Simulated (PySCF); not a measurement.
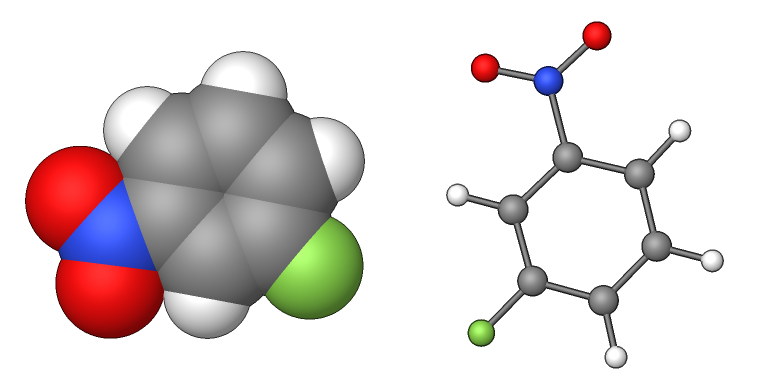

Both panels show the same species. Colours: oxygen red, nitrogen blue, carbon grey, fluorine green, hydrogen white.

Describe the molecule.

Formula C6H4FNO2. Its SMILES string is `O=[N+]([O-])c1cccc(F)c1`. Independent rings (smallest set): 1 of 6 members, 1 of them aromatic. Among its groups: C–F bond. This geometry has Cs symmetry. All atoms lie on one plane. Coordination: 1 N trigonal planar; 6 C trigonal planar.

The parts below concern this one geometry. Atoms keep their numbers from picture to picture. The computed structure is the end point of a PBE0-D3(BJ)/def2-TZVP optimisation. No frequency run is at hand to confirm it as a minimum.

## Geometry

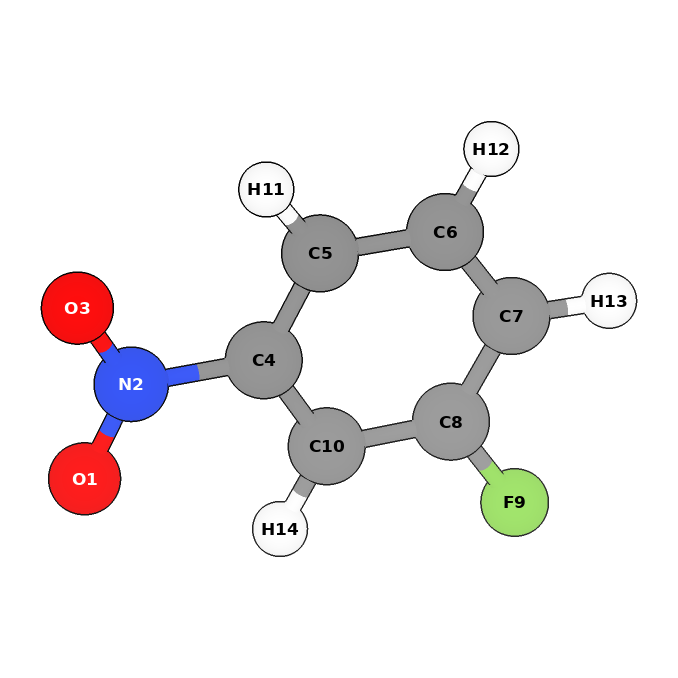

Atoms carry their numbers in the input. No frequency run is at hand to confirm it as a minimum.

Estimate the angles O1–N2–O3, N2–C4–C5, O3–N2–C4, C4–C10–C8, C5–C4–C10, C5–C6–H12, C6–C5–H11, C6–C7–C8, C6–C7–H13, C7–C8–F9, C7–C8–C10, F9–C8–C10.

```
    angle  degrees
 O1–N2–O3    125.2
 N2–C4–C5    119.0
 O3–N2–C4    117.4
C4–C10–C8    117.1
C5–C4–C10    122.8
C5–C6–H12    119.7
C6–C5–H11    122.1
 C6–C7–C8    118.9
C6–C7–H13    121.7
 C7–C8–F9    119.0
C7–C8–C10    122.2
F9–C8–C10    118.8
```

## NMR shielding

The questions are on isotropic NMR shieldings of the C atoms. No frequency run is at hand to confirm it as a minimum. Level of theory: GIAO KT3/pcSseg-2 NMR shielding, non-relativistic, gas phase (PySCF 2.14.0).

> Which C atom is the most shielded (lowest chemical shift)?

C10 (73.5 ppm).

> Which C atom is the least shielded (highest chemical shift)?

C8 (17.7 ppm).

> How wide is the range of C shifts?

55.8 ppm.

Give the isotropic NMR shieldings of the C atoms atom by atom.

| atom | σ (ppm) |
| --- | --- |
| C4 | 35.0 |
| C5 | 66.0 |
| C6 | 55.6 |
| C7 | 63.9 |
| C8 | 17.7 |
| C10 | 73.5 |

## Dipole moment

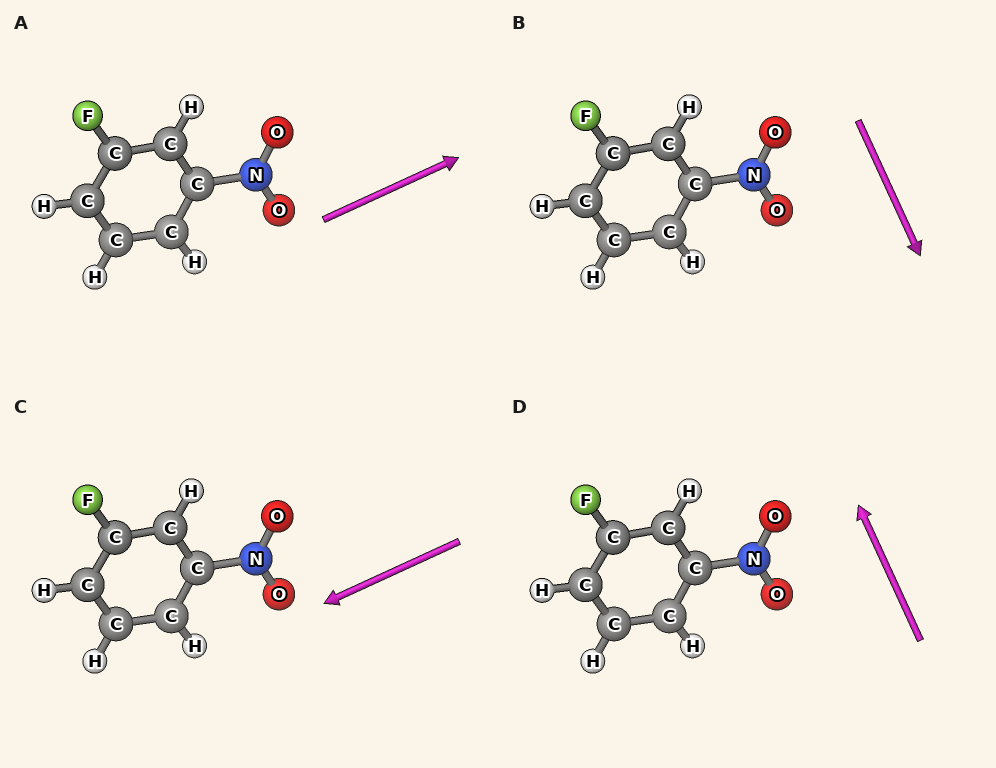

The same molecule four times, each with an arrow. No frequency run is at hand to confirm it as a minimum. Method: B97-2/pcSseg-2, gas phase (PySCF 2.14.0).

> Which arrow points along the dipole moment, from the negative to the positive end?

C. The dipole moment is 4.01 D.

## Quadrupole coupling

No frequency run is at hand to confirm it as a minimum. Electric field gradients from the ground-state density, PBE0/pcSseg-2 (PySCF 2.14.0), non-relativistic apart from any core potentials.

Give the largest field-gradient component, the quadrupole coupling constant and the asymmetry for 17O at O1 (Q = −25.6 mb), 14N at N2 (Q = 20.44 mb), 17O at O3 (Q = −25.6 mb), 2H at H11 (Q = 2.86 mb), 2H at H12 (Q = 2.86 mb).

```json
{"atom": "O1", "V_zz (a.u.)": "−2.328", "e²qQ/h (MHz)": "14.00", "η": "0.54"}
{"atom": "N2", "V_zz (a.u.)": "−0.260", "e²qQ/h (MHz)": "−1.25", "η": "0.87"}
{"atom": "O3", "V_zz (a.u.)": "−2.332", "e²qQ/h (MHz)": "14.03", "η": "0.54"}
{"atom": "H11", "V_zz (a.u.)": "0.293", "e²qQ/h (MHz)": "0.197", "η": "0.05"}
{"atom": "H12", "V_zz (a.u.)": "0.294", "e²qQ/h (MHz)": "0.197", "η": "0.06"}
```

Wall-clock times with 14 atoms in the input: B97-2/pcSseg-2 NMR shielding, 99 s; PBE0/pcSseg-2 NMR shielding, 1.8 min; KT3/pcSseg-2 NMR shielding, 1.9 min; PBE0-D3(BJ)/def2-TZVP geometry optimisation, 12 min. They ran on 2 threads of Intel Xeon at 2.7 GHz. This isn't a like-for-like benchmark. The hosts were shared with other jobs, which can slow a run.
